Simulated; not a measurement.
# UBLYP/3-21G run of Si2 (disilicon)

Aim: the electronic atomisation energy of Si2 (disilicon) at UBLYP/3-21G, from 2 runs. 

Program for the calculation: unnamed code.

65 further runs of the same task are left out: 32 that didn't finish, 33 set aside as unsound or not needed.

## (1) Starting point

Si2 has 2 atoms, charge 0, and is taken as a triplet. SMILES: `[Si]=[Si]`. Geometry: relaxed at GFN2-xTB.

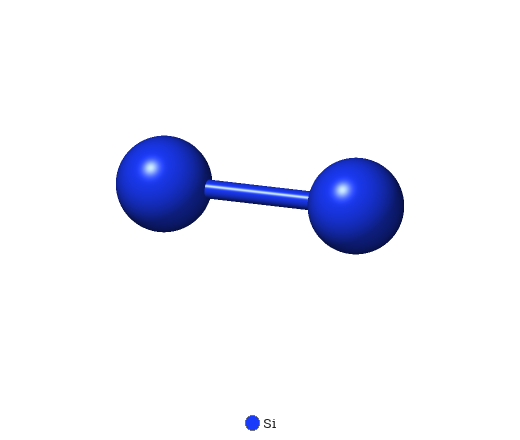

Viewed from a chosen angle; silicon blue.

## (2) The energy at UBLYP/3-21G

The input, molecule.yaml:

```yaml
basis:
  gaussian: {orbitals: 3-21G.json}
crystal:
  periodic: [false, false, false]
  atoms:
    - symbol: Si
      position_ang: [0.000000, 0.000000, 0.000000]
    - symbol: Si
      position_ang: [0.000000, 0.000000, 2.174210]
accuracy: high
hamiltonian: {xc: {name: BLYP}}
magnetization: {spin_polarized: true, initial_magnetization: 2}
```

The basis set 3-21G is read from a file made from the Basis Set Exchange's data (not shown).

Command:

```console
$ dft run molecule.yaml --threads 1 --pin off --max-ram 2610MiB --events-out events.jsonl --progress --plain --runs-dir runs
```

The log of the run:

```text
Warning: RAYON_NUM_THREADS=1 ignored (pool sized by the plan → 1); use --threads N
Functional definition: BLYP
  name "BLYP"
  parameter beta = 0.0042
  parameter a = 0.04918
  parameter b = 0.132
  parameter c = 0.2533
  parameter d = 0.349
  exchange = b88_x(beta = beta)
  correlation = lyp_c(a = a, b = b, c = c, d = d)
528 factors; integrals over basis functions are off by at most 2.8e-9 eV
mean field evaluation 1: about -15667.7064 eV, gradient 4.5e0 eV
mean field evaluation 2: about -15667.9746 eV, gradient 4.1e0 eV
mean field evaluation 4: about -15668.1649 eV, gradient 2.1e-1 eV
mean field evaluation 8: about -15668.1636 eV, gradient 2.5e-2 eV
mean field evaluation 16: about -15668.1636 eV, gradient 7.1e-8 eV
mean field evaluation 32: about -15668.0616 eV, gradient 2.6e0 eV
mean field evaluation 64: about -15667.9569 eV, gradient 2.8e-1 eV
mean field -15668.16363171 eV, -575.7943932024 hartree, gradient 5.0e-8 eV, S^2 2.001010; 8 other end points of the search recorded, 0 dependent functions left out
reference -15668.16366709 eV, -575.7943945026 hartree; 15, 13 occupied and 11, 13 virtual orbitals, 528 factors
Total energy: -15668.16366709 eV, -575.7943945026 hartree
```

It took 4.5 s on 1 thread of Arm Neoverse V1, shared host; peak memory 0.11 GiB.

## (3) The Si atom at the same level

The input, molecule.yaml:

```yaml
crystal:
  periodic: [false, false, false]
  atoms:
    - symbol: Si
      position_ang: [0.000000, 0.000000, 0.000000]
basis:
  gaussian:
    orbitals: 3-21G.json
magnetization:
  spin_polarized: true
  initial_magnetization: 2
hamiltonian:
  xc: {name: BLYP}
accuracy: high
```

The basis set 3-21G is read from a file made from the Basis Set Exchange's data (not shown).

Run the same way, it converges to -287.84542 Eh (log not shown).

## (4) Outcome

Level: UBLYP/3-21G.

| quantity | value |
| --- | --- |
| molecule: total energy | -575.79439 Eh |
| molecule: ⟨S²⟩ | 2.001 |
| Si atom: total energy | -287.84542 Eh |
| Si atom: ⟨S²⟩ | 2.000 |
| electronic atomisation energy | 2.818 eV |

What this shows: Taking the molecule apart into free atoms costs 2.82 eV (272 kJ/mol), before zero-point energy and without spin-orbit coupling. The basis has no polarisation functions, which makes bonds too weak.
